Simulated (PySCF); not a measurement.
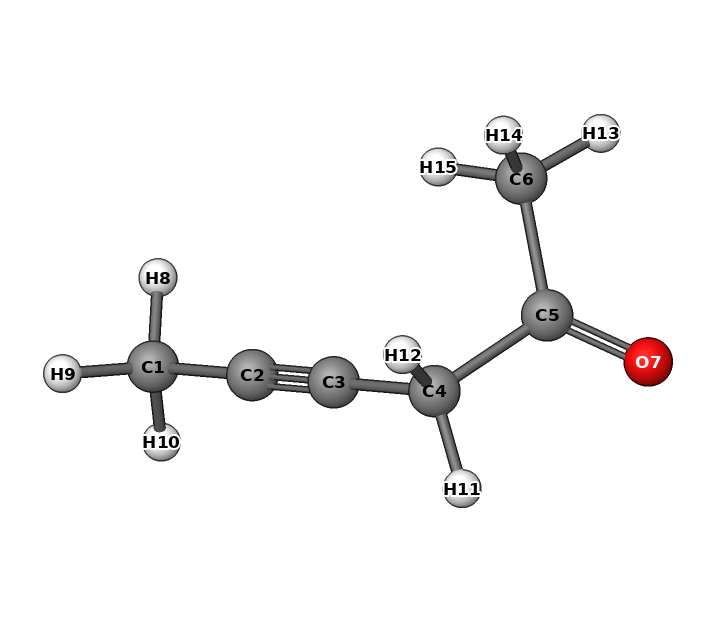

The questions are on isotropic NMR shieldings of the H atoms. Geometry: an end point of a reaction path computed with GFN2-xTB. Method: GIAO PBE0/pcSseg-1 NMR shielding, non-relativistic, gas phase (PySCF 2.14.0).

List the isotropic NMR shieldings of the H atoms.

| atom | σ (ppm) |
| --- | --- |
| H8 | 29.73 |
| H9 | 29.66 |
| H10 | 29.67 |
| H11 | 28.67 |
| H12 | 28.51 |
| H13 | 29.91 |
| H14 | 29.75 |
| H15 | 28.29 |

Timing: the PBE0/pcSseg-1 NMR shielding run behind this (15 atoms in its input) needed 11 s of wall time on one thread of Arm Neoverse V2, with a peak memory of 0.79 GiB. The host was shared with other jobs.
